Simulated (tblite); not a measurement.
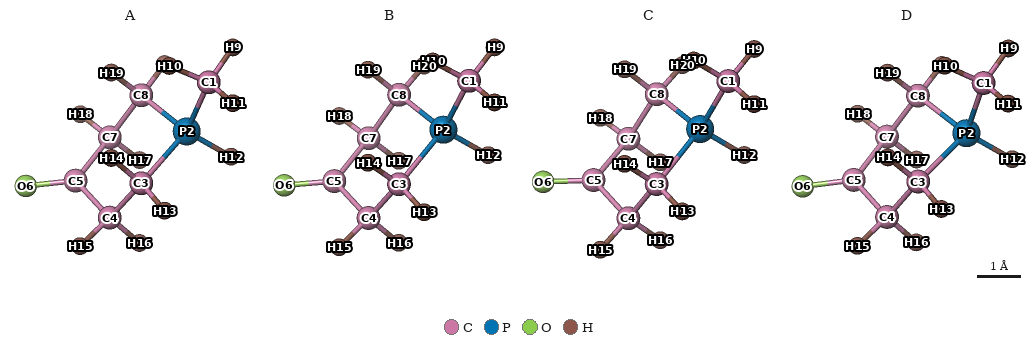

4 geometries from one relaxation of C6H12OP (charge +1), in shuffled order. A ball-and-stick model, seen from a free direction.

Level of theory: GFN2-xTB geometry optimisation, gas phase in tblite. 

### Put them in the order of the run, from the start to the converged end.

D, A, B, C. They are steps 0, 7, 15, 50, at +30.1 kJ/mol, +7.84 kJ/mol, +1.73 kJ/mol relative to the last. The largest moves after the best rigid fit, 0.26 Å, are those of H10 and H12. Largest moves by element: H 0.26 Å, P 0.23 Å, O 0.15 Å, C 0.11 Å. Some distances before and after: C5–O6 1.229 → 1.194 Å, P2–H12 1.404 → 1.381 Å, C4–C5 1.508 → 1.525 Å, C4–H16 1.081 → 1.093 Å. Bond angles that change, for instance: C1–P2–C3 103.5° → 113.0°, C1–P2–C8 104.1° → 113.0°, C8–P2–H12 115.9° → 107.6°. After 50 geometry steps the energy has fallen by 30.1 kJ/mol.

Timing: the GFN2-xTB geometry optimisation behind this (20 atoms in its input) took 0.58 s of wall time on one thread of Arm Neoverse N1, with a peak memory of 0.18 GiB. The host was shared with other jobs, which can slow a run.
